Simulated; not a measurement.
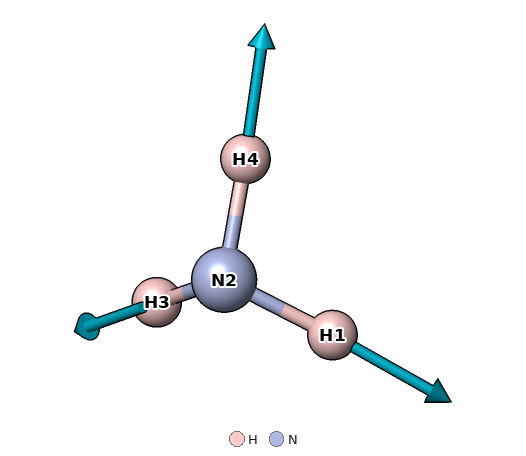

The arrows show one normal mode. Harmonic vibrations computed with RKS PBE0-D4/def2-TZVP at a stationary point of the same level.

> What kind of motion is it?

Mostly in-phase stretching of 3 N–H bonds.

> Estimate its harmonic wavenumber.

3502 cm⁻¹; it is mode 4 of 6 counted from the lowest.

A run of the PBE0-D4/def2-TZVP vibrational analysis behind this (4 atoms in its input) took 1.6 s of wall time on 4 threads of Arm Neoverse V1. The host was shared with other jobs. The program was a development build.
